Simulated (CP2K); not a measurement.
# Tetrachloroethylene: bond lengths and angles

Tetrachloroethylene (C₂Cl₄), its geometry optimised with PBE in CP2K.

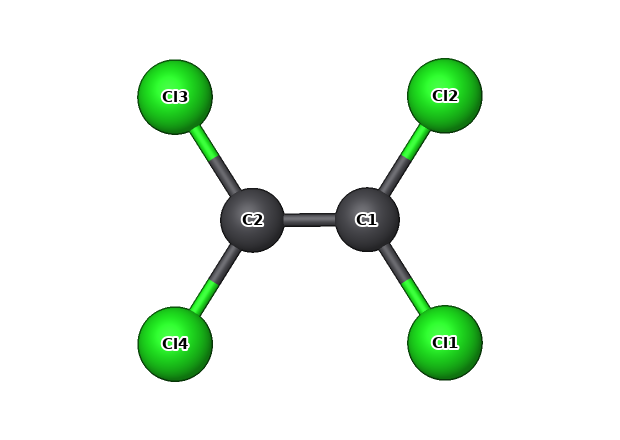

All atoms lie in one plane, to within 0.01 Å. Among the bonds the shortest is a C–C bond with 1.356 Å, the longest a C–Cl bond with 1.720 Å.

| bond | length (Å) |
| --- | --- |
| Cl1–C1 | 1.720 |
| C1–Cl2 | 1.720 |
| C1–C2 | 1.356 |
| C2–Cl3 | 1.720 |
| C2–Cl4 | 1.720 |

| angle | degrees |
| --- | --- |
| Cl1–C1–Cl2 | 115.6 |
| Cl1–C1–C2 | 122.2 |
| Cl2–C1–C2 | 122.2 |
| C1–C2–Cl3 | 122.2 |
| C1–C2–Cl4 | 122.2 |
| Cl3–C2–Cl4 | 115.6 |

Measured cost: 41 s on 2 threads of Arm Neoverse V1, shared host (CP2K, relaxation, PBE, C2Cl4, 6 atoms, basis TZV2P-MOLOPT).
